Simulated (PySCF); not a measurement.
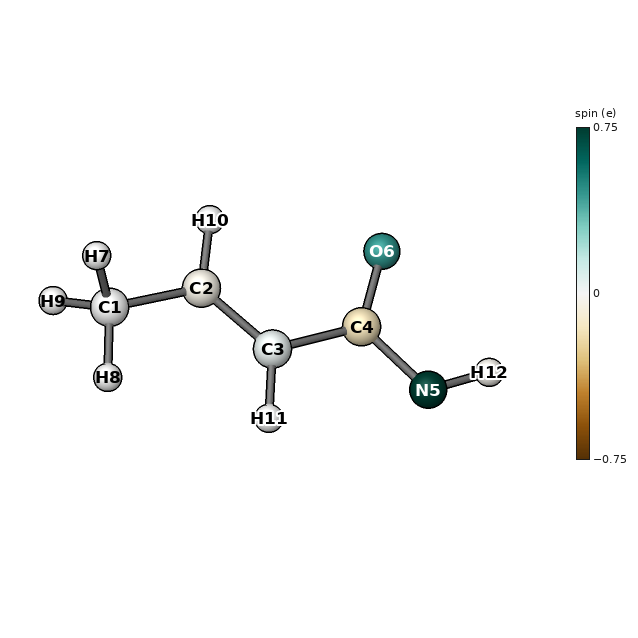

Atoms are coloured by their Mulliken spin populations. The species is neutral and a spin doublet. Computed geometry: GFN2-xTB optimisation. No frequency run is at hand to confirm it as a minimum. Properties computed with UKS B3LYP, pcH-1 on C H N O, non-relativistic (PySCF 2.14.0).

### Which atom carries the largest spin population?

N5 (0.74 e).

### Which atom has the lowest spin population?

C4 (−0.17 e); a negative value comes from spin polarisation.

List the Mulliken spin populations.

```tsv
atom	value (e)
C1	0.00
C2	−0.04
C3	0.03
C4	−0.17
N5	0.74
O6	0.46
H7	0.00
H8	0.00
H9	0.00
H10	0.00
H11	0.00
H12	−0.02
```

The run warned: orbitally degenerate or nearly so: second-order g, spin-orbit hyperfine and D do not apply.

Mulliken values depend strongly on the basis set.

The PySCF run behind this (12 atoms in its input) took 39 s (wall time) on one thread of Arm Neoverse V1, with a peak memory of 0.79 GiB. The host was shared, so the time is rough.
